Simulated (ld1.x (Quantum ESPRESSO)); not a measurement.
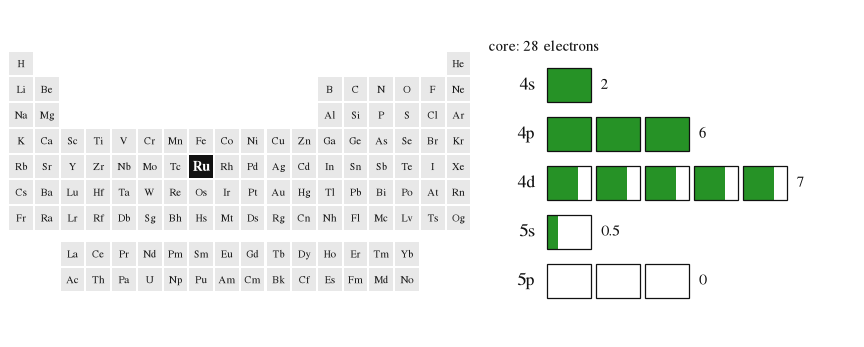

*Left, the place of ruthenium in the periodic table; right, the valence shells of the reference configuration: a box for each of the 2l + 1 orbitals, shaded by the share of the shell that is filled, with the electron count at the right.*

Pseudopotential generation, with input and output: Ru

Ruthenium (Ru, Z = 44), core [Ar] 3d10, reference valence 4s2 4p6 4d7 5s0.5 5p0 (an ion of charge +0.5), valence charge 16. Computed at this level: ultrasoft potential, PW91, scalar-relativistic, made with ld1.x (Quantum ESPRESSO) 7.5.

**The input**
```
 &input
   title='Ru', zed=44., rel=1, dft='PW91', iswitch=3,
   config='[Kr] 4d7 5s0.5 5p0',
   nld=3, rlderiv=2.15, eminld=-8.0, emaxld=5.0, deld=0.04
 /
 &inputp
   pseudotype=3, tm=.true., lloc=-2, rcloc=1.30,
   nlcc=.true.,
   which_augfun='PSQ', rmatch_augfun_nc=.true.,
   file_pseudopw='Ru.UPF', file_wfcaegen='ae.wfc', file_wfcncgen='nc.wfc', file_beta='beta', file_chi='chi', file_wfcusgen='us.wfc'
 /
6
4S  1  0   2.00   0.00  1.70  1.95  0.0
5S  2  0   0.50   0.00  1.70  1.95  0.0
4P  2  1   6.00   0.00  1.50  1.85  0.0
5P  3  1   0.00   0.00  1.50  1.85  0.0
4D  3  2   7.00   0.00  1.60  1.70  0.0
4D  3  2   0.00   1.60  1.60  1.70  0.0
 &test
   configts(1)='4s2 4p6 4d7 5s0.5 5p0'
 /
```

**Input of the test run**
```
 &input
   title='Ru', zed=44., rel=1, dft='PW91', iswitch=2,
   config='[Kr] 4d7 5s0.5 5p0'
 /
 &test
   file_pseudo='Ru.UPF', nconf=8,
   configts(1)='4s2 4p6 4d7 5s0.5 5p0',
   configts(2)='4s2 4p6 4d7 5s1 5p0',
   configts(3)='4s2 4p6 4d7 5s0 5p0',
   configts(4)='4s2 4p6 4d6 5s0 5p0',
   configts(5)='4s2 4p6 4d7 5s0 5p1',
   configts(6)='4s2 4p6 4d5 5s0 5p0',
   configts(7)='4s1 4p6 4d7 5s1 5p0',
   configts(8)='4s2 4p6 4d7.5 5s0.5 5p0'
 /
```

Hardware: 1 CPU thread, shared host.

Command:
```bash
ld1.x < Ru.in > Ru.out
```

**Log**
```
     Program LD1 v.7.5
     --------------------------- All-electron run ----------------------------

     Ru
     scalar relativistic calculation

     atomic number is 44.00
     dft =PW91   lsd =0 sic =0 latt =0  beta=0.20 tr2=1.0E-14
     Exchange-correlation= PW91
                           (   1   4   2   2   0   0   0)
     mesh =1233 r(mesh) = 101.06970 a.u. xmin = -7.00 dx = 0.01250
     1 Ry =  13.60569312 eV, c = 137.03599908

     n l     nl                  e(Ry)          e(Ha)          e(eV)
     1 0     1S 1( 2.00)     -1612.8683      -806.4342    -21944.1916
     2 0     2S 1( 2.00)      -232.1220      -116.0610     -3158.1811
     2 1     2P 1( 6.00)      -207.9384      -103.9692     -2829.1464
     3 0     3S 1( 2.00)       -41.0850       -20.5425      -558.9893
     3 1     3P 1( 6.00)       -33.1372       -16.5686      -450.8547
     4 0     4S 1( 2.00)        -5.8782        -2.9391       -79.9764
     4 1     4P 1( 6.00)        -3.6773        -1.8386       -50.0317
     3 2     3D 1(10.00)       -20.3424       -10.1712      -276.7722
     4 2     4D 1( 7.00)        -0.6454        -0.3227        -8.7805
     5 0     5S 1( 0.50)        -0.5377        -0.2689        -7.3158
     5 1     5P 1( 0.00)        -0.2530        -0.1265        -3.4420

     final scf error:  9.3E-15 reached in  31 iterations

     Etot =   -9062.807270 Ry,   -4531.403635 Ha, -123305.774553 eV

     Ekin =    9371.756267 Ry,    4685.878134 Ha,  127509.239798 eV
     Encl =  -21849.775955 Ry,  -10924.887977 Ha, -297281.346443 eV
     Eh   =    3683.347315 Ry,    1841.673658 Ha,   50114.493238 eV
     Exc  =    -268.134899 Ry,    -134.067449 Ha,   -3648.161146 eV

     normalization and overlap integrals

     s(1S/1S) =  1.000000  <r> =   0.0334  <r2> =    0.0015  r(max) =   0.0216
     s(2S/2S) =  1.000000  <r> =   0.1457  <r2> =    0.0250  r(max) =   0.1229
     s(2P/2P) =  1.000000  <r> =   0.1269  <r2> =    0.0197  r(max) =   0.0981
     s(3S/3S) =  1.000000  <r> =   0.4027  <r2> =    0.1857  r(max) =   0.3600
     s(3P/3P) =  1.000000  <r> =   0.4030  <r2> =    0.1889  r(max) =   0.3555
     s(4S/4S) =  1.000000  <r> =   1.0188  <r2> =    1.1772  r(max) =   0.9193
     s(4P/4P) =  1.000000  <r> =   1.1286  <r2> =    1.4621  r(max) =   0.9785
     s(3D/3D) =  1.000000  <r> =   0.3841  <r2> =    0.1767  r(max) =   0.3022
     s(4D/4D) =  1.000000  <r> =   1.6713  <r2> =    3.4637  r(max) =   1.2102
     s(5S/5S) =  1.000000  <r> =   3.2065  <r2> =   11.8056  r(max) =   2.6600
     s(5P/5P) =  1.000000  <r> =   4.4382  <r2> =   22.7757  r(max) =   3.5460

     ------------------------ End of All-electron run ------------------------

     --------------------- Generating US pseudopotential ---------------------

      Generating local potential from pseudized AE potential:
      Matching radius rcloc =   1.3000
      Enforcing V''(0)=0 (lloc=-2)

      Local pseudo, rcloc= 1.304 Estimated cut-off energy=    18.68 Ry

      Computing core charge for nlcc:

       r > 0.66 : true rho core
       r < 0.66 : rho core = a sin(br)/r    a=  33.58  b=   4.08

      Integrated core pseudo-charge :   6.96
      Wfc-us  4S rcutus= 1.946  Estimated cut-off energy=    15.12 Ry
      Wfc-us  5S rcutus= 1.946  Estimated cut-off energy=    30.90 Ry
      Wfc-us  4P rcutus= 1.851  Estimated cut-off energy=    25.00 Ry
      Wfc-us  5P rcutus= 1.851  Estimated cut-off energy=    46.49 Ry
      Wfc-us  4D rcutus= 1.717  Estimated cut-off energy=    38.86 Ry
      Wfc-us  4D rcutus= 1.717  Estimated cut-off energy=    55.71 Ry

     Q pseudized with Bessel functions
     Expected ecutrho=     168.7962 due to l1=  2   l2=  2

     ------------------- End of pseudopotential generation -------------------

     --------------------------- All-electron run ----------------------------

     Ru
     scalar relativistic calculation

     atomic number is 44.00
     dft =PW91   lsd =0 sic =0 latt =0  beta=0.20 tr2=1.0E-14
     Exchange-correlation= PW91
                           (   1   4   2   2   0   0   0)
     mesh =1233 r(mesh) = 101.06970 a.u. xmin = -7.00 dx = 0.01250
     1 Ry =  13.60569312 eV, c = 137.03599908

     n l     nl                  e(Ry)          e(Ha)          e(eV)
     1 0     1S 1( 2.00)     -1612.8683      -806.4342    -21944.1916
     2 0     2S 1( 2.00)      -232.1220      -116.0610     -3158.1811
     2 1     2P 1( 6.00)      -207.9384      -103.9692     -2829.1464
     3 0     3S 1( 2.00)       -41.0850       -20.5425      -558.9893
     3 1     3P 1( 6.00)       -33.1372       -16.5686      -450.8547
     4 0     4S 1( 2.00)        -5.8782        -2.9391       -79.9764
     4 1     4P 1( 6.00)        -3.6773        -1.8386       -50.0317
     3 2     3D 1(10.00)       -20.3424       -10.1712      -276.7722
     4 2     4D 1( 7.00)        -0.6454        -0.3227        -8.7805
     5 0     5S 1( 0.50)        -0.5377        -0.2689        -7.3158
     5 1     5P 1( 0.00)        -0.2530        -0.1265        -3.4420

     final scf error:  9.3E-15 reached in  31 iterations

     Etot =   -9062.807270 Ry,   -4531.403635 Ha, -123305.774553 eV

     Ekin =    9371.756267 Ry,    4685.878134 Ha,  127509.239798 eV
     Encl =  -21849.775955 Ry,  -10924.887977 Ha, -297281.346443 eV
     Eh   =    3683.347315 Ry,    1841.673658 Ha,   50114.493238 eV
     Exc  =    -268.134899 Ry,    -134.067449 Ha,   -3648.161146 eV

     normalization and overlap integrals

     s(1S/1S) =  1.000000  <r> =   0.0334  <r2> =    0.0015  r(max) =   0.0216
     s(2S/2S) =  1.000000  <r> =   0.1457  <r2> =    0.0250  r(max) =   0.1229
     s(2P/2P) =  1.000000  <r> =   0.1269  <r2> =    0.0197  r(max) =   0.0981
     s(3S/3S) =  1.000000  <r> =   0.4027  <r2> =    0.1857  r(max) =   0.3600
     s(3P/3P) =  1.000000  <r> =   0.4030  <r2> =    0.1889  r(max) =   0.3555
     s(4S/4S) =  1.000000  <r> =   1.0188  <r2> =    1.1772  r(max) =   0.9193
     s(4P/4P) =  1.000000  <r> =   1.1286  <r2> =    1.4621  r(max) =   0.9785
     s(3D/3D) =  1.000000  <r> =   0.3841  <r2> =    0.1767  r(max) =   0.3022
     s(4D/4D) =  1.000000  <r> =   1.6713  <r2> =    3.4637  r(max) =   1.2102
     s(5S/5S) =  1.000000  <r> =   3.2065  <r2> =   11.8056  r(max) =   2.6600
     s(5P/5P) =  1.000000  <r> =   4.4382  <r2> =   22.7757  r(max) =   3.5460

     ------------------------ End of All-electron run ------------------------

     Computing logarithmic derivative in   2.13738
     Computing logarithmic derivative in   2.13738
     Computing the partial wave expansion
     R is outside the sphere for l=    0 j= 0.00
     R is outside the sphere for l=    0 j= 0.00
     R is outside the sphere for l=    1 j= 0.00
     R is outside the sphere for l=    1 j= 0.00
     R is outside the sphere for l=    2 j= 0.00
     R is outside the sphere for l=    2 j= 0.00

     ---------------------- Testing the pseudopotential ----------------------

     Ru
     scalar relativistic calculation

     atomic number is 44.00   valence charge is 16.00
     dft =PW91   lsd =0 sic =0 latt =0  beta=0.20 tr2=1.0E-14
     mesh =1233 r(mesh) = 101.06970 xmin = -7.00 dx = 0.01250

     n l     nl             e AE (Ry)        e PS (Ry)    De AE-PS (Ry)
     1 0     4S   1( 2.00)       -5.87816       -5.87816        0.00000
     2 1     4P   1( 6.00)       -3.67726       -3.67726       -0.00000
     3 2     4D   1( 7.00)       -0.64535       -0.64536        0.00000
     2 0     5S   1( 0.50)       -0.53770       -0.53768       -0.00002
     3 1     5P   1( 0.00)       -0.25298       -0.25298       -0.00000

     eps = 2.7E-15  iter =  7

     Etot =   -9062.807270 Ry,   -4531.403635 Ha, -123305.774553 eV
     Etotps =  -208.141996 Ry,    -104.070998 Ha,   -2831.916119 eV

     Ekin =      53.984485 Ry,      26.992242 Ha,     734.496331 eV
     Encl =    -389.602760 Ry,    -194.801380 Ha,   -5300.815586 eV
     Ehrt =     156.188925 Ry,      78.094462 Ha,    2125.058579 eV
     Ecxc =     -40.983978 Ry,     -20.491989 Ha,    -557.615423 eV
     (Ecc =     -18.477771 Ry,      -9.238886 Ha,    -251.402884 eV)
     Epseu=      12.271332 Ry,       6.135666 Ha,     166.959980 eV

     ---------------------- End of pseudopotential test ----------------------
```

**Output of the test run (extracts)**
```
     ---------------------- Testing the pseudopotential ----------------------

     Ru
     scalar relativistic calculation

     atomic number is 44.00   valence charge is 16.00
     dft =PW91   lsd =0 sic =0 latt =0  beta=0.20 tr2=1.0E-14
     mesh =1233 r(mesh) = 101.06970 xmin = -7.00 dx = 0.01250

     n l     nl             e AE (Ry)        e PS (Ry)    De AE-PS (Ry)
     1 0     4S   1( 2.00)       -5.87816       -5.87816        0.00000
     2 1     4P   1( 6.00)       -3.67726       -3.67726       -0.00000
     3 2     4D   1( 7.00)       -0.64535       -0.64536        0.00000
     2 0     5S   1( 0.50)       -0.53770       -0.53768       -0.00002
     3 1     5P   1( 0.00)       -0.25298       -0.25298       -0.00000

     eps = 7.3E-15  iter =  7

     Etot =   -9062.807270 Ry,   -4531.403635 Ha, -123305.774553 eV
     Etotps =  -208.141995 Ry,    -104.070997 Ha,   -2831.916108 eV

     Ekin =      53.984485 Ry,      26.992242 Ha,     734.496336 eV
     Encl =    -389.602759 Ry,    -194.801379 Ha,   -5300.815575 eV
     Ehrt =     156.188924 Ry,      78.094462 Ha,    2125.058572 eV
     Ecxc =     -40.983978 Ry,     -20.491989 Ha,    -557.615423 eV
     (Ecc =     -18.477771 Ry,      -9.238886 Ha,    -251.402884 eV)
     Epseu=      12.271332 Ry,       6.135666 Ha,     166.959983 eV

     ---------------------- End of pseudopotential test ----------------------
```

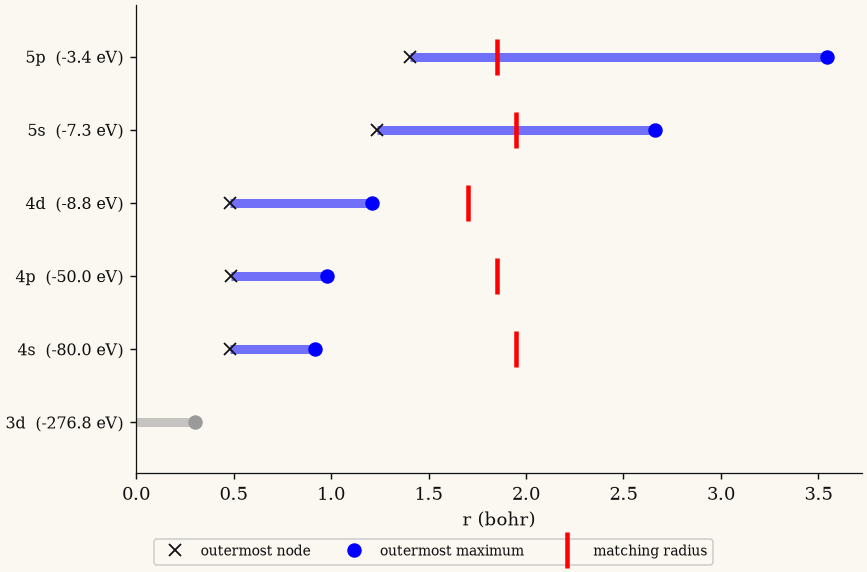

*Outer shells of the all-electron reference atom: each bar runs from the outermost node (or the nucleus) to the outermost maximum of u(r); the tick is the radius chosen for the pseudo-wave. Shells without a tick have no pseudo-wave of their own. Levels, nodes and maxima are from ld1.x, scalar-relativistic.*

- Radii against the shells: 4s: 1.95 bohr, outside the maximum; 4p: 1.85 bohr, outside the maximum; 4d: 1.70 bohr, outside the maximum; 5s: 1.95 bohr, between node and maximum; 5p: 1.85 bohr, between node and maximum. The p channel couldn't be tested for ghost states or cutoffs, since the overlap operator isn't positive definite there.

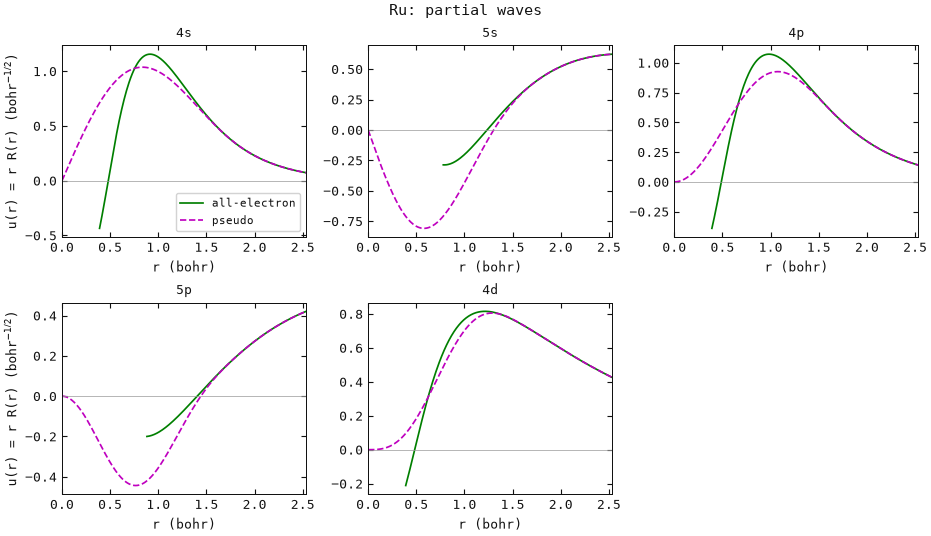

*Partial waves u(r) = r R(r), all-electron (solid) and pseudo (dashed). The innermost oscillations of some all-electron curves aren't drawn. Reference configuration 4s2 4p6 4d7 5s0.5 5p0.*

- Matching radii: 4s at 1.95 bohr; 5s at 1.95 bohr; 4p at 1.85 bohr; 5p at 1.85 bohr; 4d at 1.70 bohr. The curves merge smoothly, so the plot gives these only roughly.
- Nodes of the pseudo-waves: 4s has no node; 5s has a node at about 1.3 bohr; 4p has no node; 5p has a node at about 1.4 bohr; 4d has no node. A node in 5s and 5p is allowed, since a lower shell of the same l is also in the valence. The potential isn't sound: its overlap operator has a negative eigenvalue, -0.05.

**Summary**

- outcome: generated, but the overlap operator is not positive, so unusable
- configuration tests: test run stopped at test 1 of 7 (negative rho)
- lowest eigenvalue of the overlap operator S in a Bessel basis (separate test): -0.05 (p channel); it is negative, so in a basis up to 400 Ry S is not positive definite
- density cutoff estimated by the generator: 169 Ry
- range over which the phases arctan(r u′/u) at the test radius agree within 0.05 rad (a looser test near the poles than one of phase shifts): s: over the whole range computed; p: over the whole range computed; d: over the whole range computed
- wall time: 1 s

**Notes**

The p channel couldn't be tested for ghost states or cutoffs, since the overlap operator isn't positive definite there.
